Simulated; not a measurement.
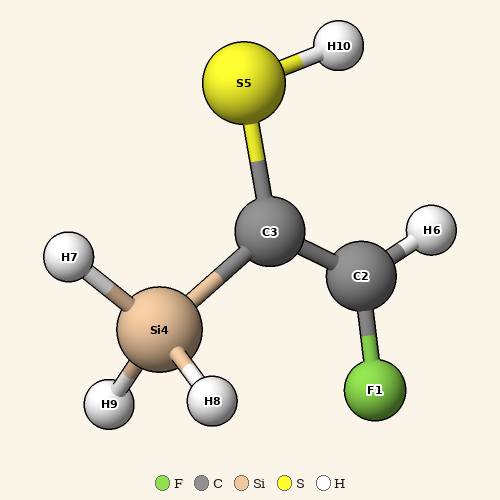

The system is C₂H₅FSSi (SMILES FC=C([SiH3])S) with the probe Li+; the picture shows it without the atoms that are moved over the map. The probe is moved over the molecule's main plane. Coordinates scanned: (1) x of the probe's Li atom; (2) y of the probe's Li atom. Nothing is relaxed (molecule and probe rigid). The scan uses a 9 × 11 grid. At 26 points there is no value (left out of the scan, as a rule where atoms come close). Points are written as (first, second). All energies are given in kJ/mol relative to the lowest grid point. Energies and slopes of some neighbouring points disagree (a jump in structure or state, or too coarse a mesh). The calculation used an electronic-structure code, RKS B3LYP-D4/def2-SVP.

Range: x of the probe's Li atom from −4.64 to 4.64 Å; y of the probe's Li atom from −5.80 to 5.80 Å.

**What landscape does the calculation give?**

The lowest grid point is at (3.48 Å, 1.16 Å) [nearest 1 F at 1.79 Å]. The highest grid point, (−2.32 Å, −1.16 Å) [nearest 1 H at 1.44 Å], lies 150 kJ/mol above the lowest.

| y of the probe's Li atom ↓, x of the probe's Li atom → | −4.64 | −3.48 | −2.32 | −1.16 | 0.00 | 1.16 | 2.32 | 3.48 | 4.64 |
| --- | --- | --- | --- | --- | --- | --- | --- | --- | --- |
| 5.80 | 113 | 115 | 117 | 119 | 119 | 117 | 114 | 112 | 109 |
| 4.64 | 110 | 109 | 109 | 111 | 113 | 111 | 109 | 108 | 106 |
| 3.48 | 97 | 89 | 116 | 129 | 118 | 116 | 88 | 92 | 98 |
| 2.32 | 70 | 80 | – | – | – | – | 65 | 50 | 78 |
| 1.16 | 41 | – | – | – | – | – | – | 0 | 53 |
| 0.00 | 26 | – | – | – | – | – | – | 2 | 43 |
| −1.16 | 35 | 4 | 150 | – | – | – | – | 1 | 56 |
| −2.32 | 59 | 27 | – | – | – | – | 18 | 40 | 74 |
| −3.48 | 76 | 41 | 99 | – | – | 79 | 40 | 68 | 86 |
| −4.64 | 90 | 74 | 55 | 63 | 71 | 61 | 71 | 85 | 94 |
| −5.80 | 97 | 93 | 87 | 86 | 86 | 87 | 91 | 95 | 98 |

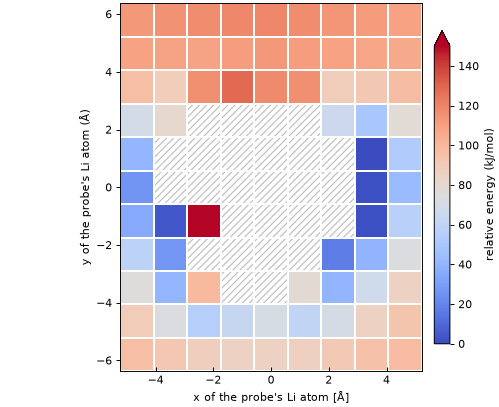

Drawn: one coloured cell a grid point, one colour for all values above the top of the scale, hatched blanks where no value was computed.

The whole map (73 points run) took 10 min on 1 thread of Arm Neoverse V1 (shared host).
